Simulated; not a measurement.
**KC: from a guess to a relaxed structure**

Aim: relax a trial structure of KC and see where it ends.

Program: an electronic-structure code. Level of theory: DFT PBE, scalar-relativistic, plane waves, PAW. These are calculated values, not measurements.

## Step 1: The system as given

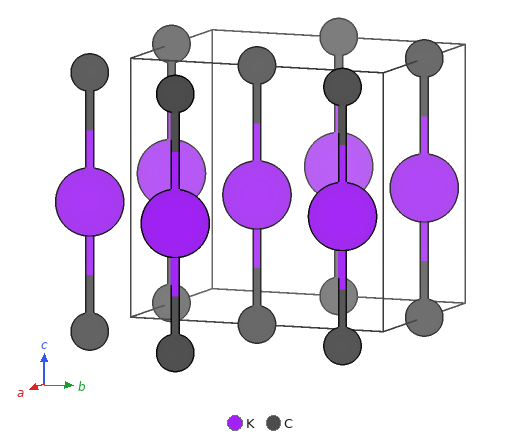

The starting structure, seen slightly off an axis (potassium purple, carbon dark grey). 2×1×1 cells are drawn. Atoms on the faces are drawn again on the opposite ones. The cell drawn here is the conventional one.

As a file:

```cif
data_structure
_symmetry_space_group_name_H-M 'P 1'
_symmetry_Int_Tables_number 1
_cell_length_a 3.7435
_cell_length_b 3.7435
_cell_length_c 5.6127
_cell_angle_alpha 90.000
_cell_angle_beta 90.000
_cell_angle_gamma 102.918
_cell_volume 76.66
loop_
_atom_site_label
_atom_site_type_symbol
_atom_site_fract_x
_atom_site_fract_y
_atom_site_fract_z
_atom_site_occupancy
K1 K 0.50000 0.50000 0.50000 1
C1 C 0.50000 0.50000 0.00000 1
```

A structure generator made this guess: random cell by space group and Wyckoff sites (Cmmm, No. 65). Lengths come from tabulated atomic sizes and are only a guess.

## Step 2: A first look at the guess

Input file input.yaml:

```yaml
crystal:
  lattice:
    - [2.33247089, -2.92803673, 0.0]
    - [2.33247089, 2.92803673, 0.0]
    - [0.0, 0.0, 5.61267972]
  atoms:
    - { symbol: K, position: [0.5, 0.5, 0.5] }
    - { symbol: C, position: [0.5, 0.5, 0.0] }
basis:
  ecutwfc: 420
kpoints:
  mp_grid: { grid: [6, 6, 4] }
hamiltonian:
  xc: pbe
scf:
  occupations: { method: gaussian, width: 0.1 }
  lower_state_search: "off"
output:
  forces: true
  stress: true
  eigenvalues: true
```

Launch:

```console
dft run input.yaml --threads 1 --pin off --max-ram 2048MiB --backend cpu --events-out ev --progress --plain --runs-dir out
```

The program printed, shortened:

```text
Warning: RAYON_NUM_THREADS=1 ignored (pool sized by the plan → 1); use --threads N
[...]
Pseudopotentials: kind: paw
Pseudopotential: K, paw, valence charge 9, recommended cutoff 420 eV (normal), K.paw
Pseudopotential: C, paw, valence charge 4, recommended cutoff 420 eV (normal), C.paw
Functional definition: PBE
[...]
Crystal: 2 atoms, lattice volume = 76.664 Å³
Basis set: ecut = 420 eV, 1505 PW (Γ), exchange–correlation on 54×54×80 points (8 copies of the dense FFT grid, shifted against one another)
Bands: 11, of which v1, the nominal top of the filled ones, is band 7 counted from 1 (6 counted from 0)
Symmetry: 8 space group operations
Space group: Cmmm (ITA 65), of the structure as read, at distance tolerance 4.2e-5 Å
[...]
SCF converged after 6 iterations
Free energy (F): -1782.250020 eV
[...]
E sigma→0 (E₀):  -1782.242718 eV
Entropy (-TS):   -0.014604 eV (-7.302 meV/atom)
Fermi energy:    1.319323 eV
[...]
--- Forces (eV/Å), atoms counted from 1 ---
  atom   1  K      0.00000000     0.00000000     0.00000000
  atom   2  C      0.00000000    -0.00000000     0.00000000
[...]
--- Stress (GPa, compression-positive) ---
       -1.225126      -0.000000       0.000000
       -0.000000      -1.354426      -0.000000
        0.000000      -0.000000      -3.745294
  P = ⅓ Tr σ = -2.1083 GPa (-21.083 kbar)
--- Band table (eV; the first three rows and the last of 39) ---
  k-point 0: bands = ["-29.8900", "-13.3654", "-13.3263", "-13.2188", "-7.1119", "1.1982", "1.8125", "2.2745", "2.5272", "5.8210", "7.9866"]
[...]
```

Run time: 1.9 s. Hardware: 1 thread of Arm Neoverse V1, shared host; peak memory 0.31 GiB.

The probe gives pressure -2.1 GPa, largest force 0.00 eV/Å, gap on this mesh none (metal). A cheap, loose relaxation comes first.

## Step 3: Spin check on a coarse mesh

Changes to input.yaml since step 2:

```diff
@@ -7,3 +7,3 @@
     - { symbol: K, position: [0.5, 0.5, 0.5] }
-    - { symbol: C, position: [0.5, 0.5, 0.0] }
+    - { symbol: C, position: [0.5, 0.5, 0.0], spin: 1.0 }
 basis:
@@ -21 +21,4 @@
   eigenvalues: true
+  populations: true
+magnetization:
+  spin_polarized: true
```

Launch:

```console
dft run input.yaml --threads 1 --pin off --max-ram 2048MiB --backend cpu --events-out ev --progress --plain --runs-dir out
```

The program printed, shortened:

```text
[...]
SCF converged after 13 iterations
Magnetization: 2.6622 μB (7.8311 up, 5.1689 down)
Absolute magnetization: 2.7073 μB (∫|ρ↑−ρ↓|, with the PAW one-centre terms)
Spin contamination: 0.0503 ħ² per cell (⟨S²⟩ above its minimum at these occupations)
Per-site moments (μB) at R_I (Å): [(0.050365111008473254, 1.15761519225), (1.957137762882815, 1.15761519225)]
Free energy (F): -1782.738544 eV
[...]
        0.000000       2.659372      -0.000000
        0.000000      -0.000000      -3.040410
  P = ⅓ Tr σ = 0.6185 GPa (6.185 kbar)
--- Band table (eV; the first three rows and the last of 78) ---
  k-point 0 ↑: bands = ["-30.0662", "-13.5229", "-13.4905", "-13.4168", "-7.6805", "0.6163", "1.7563", "1.7715", "1.9869", "5.7229", "7.8223"]
[...]
--- Löwdin populations: 2 sites ---
  site symbol       q [e]    m [muB]
     0      K      8.3166    -0.0110
     1      C      4.6140     2.6369
  spilling = 0.005339 (of n_electrons = 13.000000)
```

Wall time 6.8 s (1 thread of Arm Neoverse V1, shared host); peak memory 0.33 GiB.

Site by site:

```csv
atom,moment in the atom's sphere (μB),Löwdin electrons
K1,0.05,8.32
C2,1.96,4.61
```

The same cell is solved with trial moments on C. The largest site moment that stays is 1.96 μB and the cell's total 2.66 μB. The workflow keeps spin only above 0.25 μB on a site, so spin is kept from here on.

## Step 4: A loose first relaxation

Changes to input.yaml since step 3:

```diff
@@ -24 +24,6 @@
   spin_polarized: true
+relax:
+  adjacent_minimum: "off"
+  f_tol: 0.04
+  max_steps: 70
+  cell: { stress_tol: 0.4 }
```

Launch:

```console
dft run input.yaml --threads 1 --pin off --max-ram 2048MiB --backend cpu --events-out ev --progress --plain --runs-dir out
```

The program printed:

```text
Warning: RAYON_NUM_THREADS=1 ignored (pool sized by the plan → 1); use --threads N
Engine: dft, aarch64-unknown-linux-gnu
[... 4 set-up lines as earlier in the session ...]
  parameter kappa = 0.804
  parameter beta = 0.06672455060314922
  exchange = pbe_x(kappa = kappa, mu = beta*pi^2/3)
  correlation = pbe_c(beta = beta)
Crystal: 2 atoms, lattice volume = 76.664 Å³
Basis set: ecut = 420 eV, 1505 PW (Γ), exchange–correlation on 54×54×80 points (8 copies of the dense FFT grid, shifted against one another)
Bands: 11, of which v1, the nominal top of the filled ones, is band 7 counted from 1 (6 counted from 0)
[... 2 set-up lines as earlier in the session ...]
Magnetic group: BNS 65.481 (UNI 579), of the structure as read, at distance tolerance 4.2e-5 Å
k-points: 39 of 144
Non-local potential: K, projectors of the file, l = 0: 3, l = 1: 2, l = 2: 2
Non-local potential: C, projectors of the file, l = 0: 2, l = 1: 2, l = 2: 1
PAW form: soft (Blöchl's): semilocal exchange-correlation on the pseudo side does not see the compensation charge
PAW one-centre angular grid: K, 110 points (default); XC on 64 Gauss nodes
PAW one-centre angular grid: C, 110 points (default); XC on 64 Gauss nodes
Initial density: superposition of atomic densities (chi_scale 0.1, normalization cell, long waves kept (reshape's long-wave potential 0.05 eV rms))
Starting moments: Σ|m| = 1 μB on 1 of 2 sites
Initial wavefunctions: pseudopotential atomic-orbital guess
Functional: x = pbe(κ = 0.804, μ = 0.2195149727645171), c = pbe(β = 0.06672455060314922)
SCF iter   1: F=—  HF=-1782.592701 eV  |F-HF|=—  |Δ(HF+E_count)|=         —  Δρ=1.84e-2 (↑1.84e-2 ↓1.50e-2)  dr2=7.80e-1  dr2_m=3.96e-2  M=1.356 μB ∫|m|=1.385 μB  β_m=1.00  ethr=3.10e-3  ⟨swp⟩=7.0  Hψ=5921  notcnv=0
preconditioner: auto → none  [metal: Δε(μ)=0.006 eV  Ē_g=6.010 eV  σ=0.100 eV  W_gap=0.03  n_scr=6 (ndim 8)  ℏωp=9.5 eV  f_vac=0.000  D(μ)=3.00/eV (n_scr^D=22)  sad-step TF]
SCF iter   2: F=—  HF=-1782.515375 eV  |F-HF|=—  |Δ(HF+E_count)|=   7.73e-2  Δρ=1.08e-2 (↑1.02e-2 ↓1.08e-2)  dr2=2.64e-1  dr2_m=3.00e-2  M=1.622 μB ∫|m|=1.663 μB  β_m=1.00  ethr=3.10e-3  ⟨swp⟩=2.0  Hψ=1768  notcnv=0  defer=18
SCF iter   3: F=—  HF=-1782.526760 eV  |F-HF|=—  |Δ(HF+E_count)|=   1.14e-2  Δρ=1.31e-2 (↑1.31e-2 ↓9.38e-3)  dr2=5.58e-2  dr2_m=8.43e-2  M=2.150 μB ∫|m|=2.183 μB  β_m=1.00  ethr=2.03e-3  ⟨swp⟩=3.0  Hψ=1626  notcnv=0  defer=18
SCF iter   4: F=—  HF=-1782.652545 eV  |F-HF|=—  |Δ(HF+E_count)|=   1.26e-1  Δρ=6.34e-3 (↑4.56e-3 ↓6.34e-3)  dr2=1.48e-2  dr2_m=1.86e-2  M=2.429 μB ∫|m|=2.480 μB  β_m=1.00  ethr=4.29e-4  ⟨swp⟩=2.7  Hψ=1672  notcnv=0  defer=19
SCF iter   5: F=—  HF=-1782.710242 eV  |F-HF|=—  |Δ(HF+E_count)|=   5.77e-2  Δρ=8.53e-3 (↑8.53e-3 ↓3.28e-3)  dr2=4.69e-2  dr2_m=2.12e-2  M=2.671 μB ∫|m|=2.709 μB  β_m=1.00  ethr=1.14e-4  ⟨swp⟩=2.0  Hψ=1589  notcnv=0  defer=30
SCF iter   6: F=—  HF=-1782.723582 eV  |F-HF|=—  |Δ(HF+E_count)|=   1.33e-2  Δρ=1.63e-3 (↑1.63e-3 ↓7.44e-4)  dr2=2.41e-3  dr2_m=2.13e-4  M=2.665 μB ∫|m|=2.707 μB  β_m=1.00  ethr=1.14e-4  ⟨swp⟩=2.0  Hψ=1470  notcnv=0  defer=29
SCF iter   7: F=—  HF=-1782.731027 eV  |F-HF|=—  |Δ(HF+E_count)|=   7.45e-3  Δρ=7.92e-4 (↑7.92e-4 ↓4.98e-4)  dr2=7.25e-4  dr2_m=2.85e-5  M=2.660 μB ∫|m|=2.704 μB  β_m=0.30  ethr=1.86e-5  ⟨swp⟩=2.1  Hψ=1107  notcnv=0  defer=29
Mixer restart at iter 7: flushing history
spin-set hold released at iteration 7 (site moments contracting): the magnetisation degrees of freedom join the quasi-Newton model from the next iteration; the mixer history was flushed
SCF iter   8: F=—  HF=-1782.734699 eV  |F-HF|=—  |Δ(HF+E_count)|=   3.67e-3  Δρ=4.83e-4 (↑4.83e-4 ↓3.23e-4)  dr2=2.88e-4  dr2_m=1.49e-5  M=2.664 μB ∫|m|=2.707 μB  β_m=0.60  ethr=5.58e-6  ⟨swp⟩=2.0  Hψ=1010  notcnv=0  defer=29
SCF iter   9: F=—  HF=-1782.738693 eV  |F-HF|=—  |Δ(HF+E_count)|=   3.99e-3  Δρ=8.69e-4 (↑8.69e-4 ↓1.51e-4)  dr2=1.36e-3  dr2_m=1.27e-4  M=2.653 μB ∫|m|=2.700 μB  β_m=0.47  ethr=2.21e-6  ⟨swp⟩=2.0  Hψ=1036  notcnv=0  defer=29
SCF iter  10: F=—  HF=-1782.738492 eV  |F-HF|=—  |Δ(HF+E_count)|=   2.01e-4  Δρ=6.91e-5 (↑3.85e-5 ↓6.91e-5)  dr2=2.98e-6  dr2_m=1.54e-6  M=2.662 μB ∫|m|=2.707 μB  β_m=0.61  ethr=2.21e-6  ⟨swp⟩=2.0  Hψ=1051  notcnv=0  defer=29
SCF iter  11: F=—  HF=-1782.738543 eV  |F-HF|=—  |Δ(HF+E_count)|=   5.13e-5  Δρ=3.19e-5 (↑3.19e-5 ↓1.84e-5)  dr2=5.26e-7  dr2_m=4.09e-7  M=2.662 μB ∫|m|=2.707 μB  β_m=0.74  ethr=2.29e-8  ⟨swp⟩=2.0  Hψ=1182  notcnv=0  defer=28
iter 12 did not close the SCF: its close was put off for a magnetic moment that had not settled (scf_convergence_deferred on its scf_iter line)
SCF iter  12: F=-1782.738544 eV  HF=-1782.738544 eV  |F-HF|=1.09e-8  |Δ(HF+E_count)|=   6.78e-7  Δρ=6.99e-6 (↑6.99e-6 ↓3.10e-6)  dr2=3.02e-8  dr2_m=1.57e-8  M=2.662 μB ∫|m|=2.707 μB  β_m=0.81  ethr=7.69e-10  ⟨swp⟩=4.8  Hψ=3443  notcnv=0
iter 13 did not close the SCF: its close was put off until two iterations running show no level that it waits for move by more than its bar (scf_convergence_deferred on its scf_iter line)
SCF iter  13: F=-1782.738544 eV  HF=-1782.738544 eV  |F-HF|=8.57e-10  |Δ(HF+E_count)|=   3.19e-8  Δρ=7.43e-7 (↑7.43e-7 ↓7.21e-7)  dr2=8.66e-10  dr2_m=1.80e-10  M=2.662 μB ∫|m|=2.707 μB  β_m=0.75  ethr=2.32e-10  ⟨swp⟩=1.9  Hψ=2834  notcnv=0
SCF iter  14: F=-1782.738544 eV  HF=-1782.738544 eV  |F-HF|=3.36e-10  |Δ(HF+E_count)|=   1.32e-9  Δρ=2.61e-7 (↑2.61e-7 ↓2.44e-7)  dr2=1.67e-11  dr2_m=4.07e-11  M=2.662 μB ∫|m|=2.707 μB  ethr=6.66e-12  ⟨swp⟩=1.0  Hψ=2523  notcnv=0
the search or the solves at the SCF's close seem to have found levels that the self-consistency loop had missed (the run counts 1). By its estimate they hold under 1e-12 electrons; where the run keeps them, the occupations were computed again with them
SCF 1 converged in 14 iterations: F = -1782.738544 eV  dr2 = 1.67e-11
relax step   1: F+E_penalty+E_count = -1782.73854414 eV  Δ(F+E_penalty+E_count) = +0.000e0 eV  max|allowed force component| = 1.183e-30 eV/Å  Δτ_max = 0.0000 Å  P = +0.618 GPa  Ω = 76.664 Å³  (14 SCF iters, dr2 threshold 1.00e-7 eV, accepted)
[... from here on, the SCF cycles and remarks between the steps are left out ...]
relax step   2: F+E_penalty+E_count = -1782.86839715 eV  Δ(F+E_penalty+E_count) = -1.299e-1 eV  max|allowed force component| = 7.889e-31 eV/Å  Δτ_max = 0.0000 Å  P = +0.910 GPa  Ω = 81.039 Å³  energy of the carried Pulay correction = -1.485e-3 eV  (9 SCF iters, dr2 threshold 2.00e-7 eV, accepted)
relax step   3: F+E_penalty+E_count = -1782.95418595 eV  Δ(F+E_penalty+E_count) = -8.579e-2 eV  max|allowed force component| = 1.578e-30 eV/Å  Δτ_max = 0.0000 Å  P = +1.072 GPa  Ω = 86.123 Å³  energy of the carried Pulay correction = -3.129e-3 eV  (7 SCF iters, dr2 threshold 2.00e-7 eV, accepted)
relax step   4: F+E_penalty+E_count = -1783.01210409 eV  Δ(F+E_penalty+E_count) = -5.792e-2 eV  max|allowed force component| = 1.233e-32 eV/Å  Δτ_max = 0.0000 Å  P = +0.693 GPa  Ω = 93.322 Å³  energy of the carried Pulay correction = -5.331e-3 eV  (8 SCF iters, dr2 threshold 2.00e-7 eV, accepted)
relax step   5: F+E_penalty+E_count = -1783.04727664 eV  Δ(F+E_penalty+E_count) = -3.517e-2 eV  max|allowed force component| = 8.677e-30 eV/Å  Δτ_max = 0.0000 Å  P = +0.324 GPa  Ω = 101.095 Å³  energy of the carried Pulay correction = -7.503e-3 eV  (9 SCF iters, dr2 threshold 2.00e-7 eV, accepted)
relax step   6: F+E_penalty+E_count = -1783.05268569 eV  Δ(F+E_penalty+E_count) = -5.409e-3 eV  max|allowed force component| = 2.879e-29 eV/Å  Δτ_max = 0.0000 Å  P = -0.054 GPa  Ω = 107.481 Å³  energy of the carried Pulay correction = -9.155e-3 eV  (7 SCF iters, dr2 threshold 2.00e-7 eV, accepted)
relax step   7: F+E_penalty+E_count = -1783.14068121 eV  Δ(F+E_penalty+E_count) = -8.800e-2 eV  max|allowed force component| = 3.116e-29 eV/Å  Δτ_max = 0.0000 Å  P = +0.681 GPa  Ω = 107.481 Å³  stress off target by 1.03e0 GPa  SCF on the basis re-selected at this cell (its energy is not comparable with the rows above)  (6 SCF iters)
relax step   8: F+E_penalty+E_count = -1783.18045918 eV  Δ(F+E_penalty+E_count) = -3.978e-2 eV  max|allowed force component| = 2.524e-29 eV/Å  Δτ_max = 0.0000 Å  P = +0.467 GPa  Ω = 116.325 Å³  energy of the carried Pulay correction = -2.198e-3 eV  (8 SCF iters, dr2 threshold 2.00e-7 eV, accepted)
relax step   9: F+E_penalty+E_count = -1783.20782294 eV  Δ(F+E_penalty+E_count) = -2.736e-2 eV  max|allowed force component| = 7.889e-31 eV/Å  Δτ_max = 0.0000 Å  P = +0.285 GPa  Ω = 125.333 Å³  energy of the carried Pulay correction = -4.265e-3 eV  (8 SCF iters, dr2 threshold 2.00e-7 eV, accepted)
relax step  10: F+E_penalty+E_count = -1783.22382315 eV  Δ(F+E_penalty+E_count) = -1.600e-2 eV  max|allowed force component| = 1.341e-29 eV/Å  Δτ_max = 0.0000 Å  P = +0.131 GPa  Ω = 135.019 Å³  energy of the carried Pulay correction = -6.319e-3 eV  (7 SCF iters, dr2 threshold 2.00e-7 eV, accepted)
relax step  11: F+E_penalty+E_count = -1783.22612072 eV  Δ(F+E_penalty+E_count) = -2.298e-3 eV  max|allowed force component| = 3.944e-30 eV/Å  Δτ_max = 0.0000 Å  P = -0.026 GPa  Ω = 143.056 Å³  energy of the carried Pulay correction = -7.904e-3 eV  (9 SCF iters, accepted)
relax step  12: F+E_penalty+E_count = -1783.26462966 eV  Δ(F+E_penalty+E_count) = -3.851e-2 eV  max|allowed force component| = 3.944e-30 eV/Å  Δτ_max = 0.0000 Å  P = +0.251 GPa  Ω = 143.056 Å³  stress off target by 3.70e-1 GPa  SCF on the basis re-selected at this cell (its energy is not comparable with the rows above)  (6 SCF iters)
basis re-selected at this cell: Δ(F+E_penalty+E_count) = -3.851e-2 eV, ΔP = +0.277 GPa vs the last step (what re-selecting the basis moved, of the pressure what is left beyond the Pulay correction that the steps carried, after the strain that the cell walked since its last selection, with what the two solves' SCF thresholds leave and, on support functions, any second-order correction that the steps lacked; it is no measure of the basis error at this ecutwfc). The dense FFT grid was sized anew with the basis: this SCF ran on 36×36×40 points, the steps before it on 32×32×36, so part of this shift can come from that change (see relax.cell in the input reference). This SCF's stress stands 3.70e-1 GPa from its target on what of the cell is left free (relax.cell.stress_tol is 4.00e-1 GPa) and its largest allowed force component is 3.94e-30 eV/Å (relax.f_tol is 4.00e-2 eV/Å): within both
SCF converged after 6 iterations
Magnetization: 3.0000 μB (8.0000 up, 5.0000 down)
Absolute magnetization: 3.0001 μB (∫|ρ↑−ρ↓|, with the PAW one-centre terms)
Spin contamination: 0.0033 ħ² per cell (⟨S²⟩ above its minimum at these occupations)
Per-site moments (μB) at R_I (Å): [(0.06565252799532884, 1.1122317504745158), (2.0248715526960535, 1.1122317504745158)]
Free energy (F): -1783.264630 eV
Harris-Foulkes:  -1783.264630 eV  (|F-HF|=4.75e-10)
Internal energy: -1783.264630 eV  (E = F + TS)
E sigma→0 (E₀):  -1783.264630 eV
Fermi energy:    -0.503011 eV
--- Per-component energies (eV) ---
  E_band       = -174.999830
  E_kinetic    = 334.268700
  E_local      = -1102.311325  (includes V_loc(G=0)·N_el)
  E_nonlocal   = 41.133477
  E_hartree    = 403.371030
  E_xc         = -180.573762
  E_vxc        = -220.688158  (∫ρ·V_xc dr)
  E_paw        = -879.842621  (= ΣΔE_a)
  E_vpaw       = -34.144454  (= ΣTr[D̂ρ^β])
  E_aug_tail   = -0.000000  (compensation charges beyond the density's cutoff)
  E_ewald      = -399.310129
  E_smearing   = -0.000000  (= −TS)
  E_closure    = -0.000000  (closes the sum)
  Σ components = -1783.264630   (vs F -1783.264630, Δ=0.00e0)
--- Forces (eV/Å), atoms counted from 1 ---
  atom   1  K      0.00000000     0.00000000     0.00000000
  atom   2  C     -0.00000000     0.00000000     0.00000000
  max |Σ_I F_I| component: 4.73e-30 eV/Å
--- Stress (GPa, compression-positive) ---
        0.297103       0.000000      -0.000000
        0.000000       0.370100      -0.000000
       -0.000000      -0.000000       0.085554
  P = ⅓ Tr σ = 0.2509 GPa (2.509 kbar)
--- Band table (eV; the first three rows and the last of 78) ---
  k-point 0 ↑: bands = ["-31.7954", "-15.3630", "-15.3621", "-15.2131", "-9.6362", "-1.0911", "-1.0777", "-1.0185", "0.4463", "3.7196", "5.0266"]
  k-point 1 ↑: bands = ["-31.7952", "-15.3621", "-15.3612", "-15.2513", "-9.4627", "-1.6343", "-1.1406", "-1.0822", "0.7968", "3.7621", "3.8881"]
  k-point 2 ↑: bands = ["-31.7950", "-15.3613", "-15.3604", "-15.2884", "-9.2798", "-2.1059", "-1.2009", "-1.1433", "1.2719", "2.7499", "4.1049"]
  k-point 38 ↓: bands = ["-31.7228", "-15.3154", "-15.3093", "-15.0999", "-6.0387", "0.6122", "0.8878", "1.1834", "3.0949", "3.2265", "4.5043"]
--- Relaxed structure (10 steps of the walk, 10 accepted, 2 SCFs on fresh bases) ---
  F+E_penalty+E_count = -1783.26462966 eV   max|allowed force component| = 3.944e-30 eV/Å   (the final SCF, on the basis selected at the relaxed cell)
  cell:  # Å, volume = 143.0557 Å³
    - [3.187665407973971, -4.161033655618941, -4.2396737967038373e-17]
    - [3.187665407973971, 4.161033655618941, -4.2396737967038373e-17]
    - [-1.0202027060742879e-16, -4.452983903090863e-34, 5.392638790179471]
  atoms:
    - { symbol: K, position: [0.5, 0.5, 0.5] }
    - { symbol: C, position: [0.5, 0.5, 0.0] }
--- Löwdin populations: 2 sites ---
  site symbol       q [e]    m [muB]
     0      K      8.1470     0.0440
     1      C      4.7798     2.8994
  spilling = 0.005634 (of n_electrons = 13.000000)
```

Wall time 77 s (1 thread of Arm Neoverse V1, shared host); peak memory 0.44 GiB.

The steps of the relaxation:

| step | energy from step 1 (eV/cell) | largest force component (eV/Å) | pressure (GPa) | volume (Å³) |
| --- | --- | --- | --- | --- |
| 1 | 0.0000 | 0.0000 | 0.62 | 76.66 |
| 2 | -0.1299 | 0.0000 | 0.91 | 81.04 |
| 3 | -0.2156 | 0.0000 | 1.07 | 86.12 |
| 4 | -0.2736 | 0.0000 | 0.69 | 93.32 |
| 5 | -0.3087 | 0.0000 | 0.32 | 101.10 |
| 6 | -0.3141 | 0.0000 | -0.05 | 107.48 |
| 7 | -0.4021 | 0.0000 | 0.68 | 107.48 |
| 8 | -0.4419 | 0.0000 | 0.47 | 116.32 |
| 9 | -0.4693 | 0.0000 | 0.29 | 125.33 |
| 10 | -0.4853 | 0.0000 | 0.13 | 135.02 |
| 11 | -0.4876 | 0.0000 | -0.03 | 143.06 |
| 12 | -0.5261 | 0.0000 | 0.25 | 143.06 |

Step 1 is the start. Steps 7, 12 each repeat the geometry before them on a plane-wave basis chosen anew, so the energy can jump there without any move.

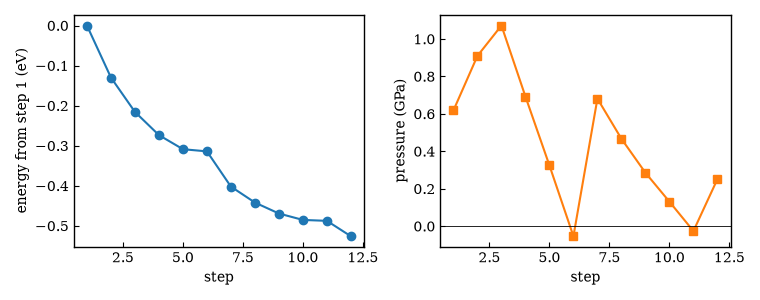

Energy and pressure along the relaxation.

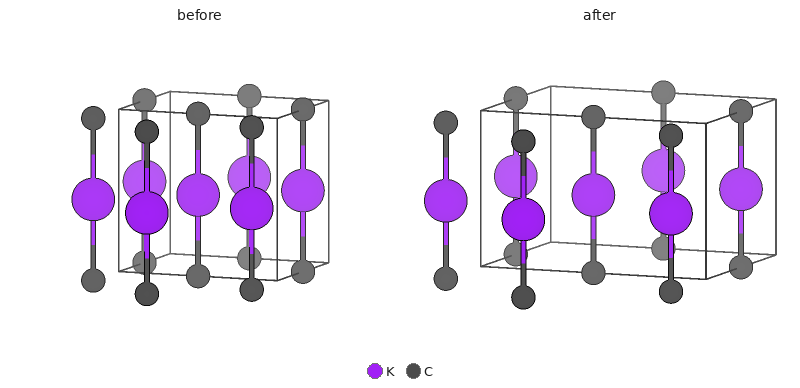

Before and after, at one scale.

Lengths and angles in the start's conventional setting:

|  | before | after | change |
| --- | --- | --- | --- |
| a (Å) | 4.665 | 6.375 | +36.7 % |
| b (Å) | 5.856 | 8.322 | +42.1 % |
| c (Å) | 5.613 | 5.393 | -3.9 % |
| volume (Å³/atom) | 38.33 | 71.53 | +86.6 % |
| shortest distance (Å) | 2.806 | 2.696 | -3.9 % |
| space group (0.01 Å) | Cmmm | Cmmm | same |

Forces and stress were held to the start's 8 operations: a distortion of lower symmetry was not tested.

By site:

| atom | moment in the atom's sphere (μB) | Löwdin electrons |
| --- | --- | --- |
| K1 | 0.07 | 8.15 |
| C2 | 2.02 | 4.78 |

(Continued in part 2 of 4.)
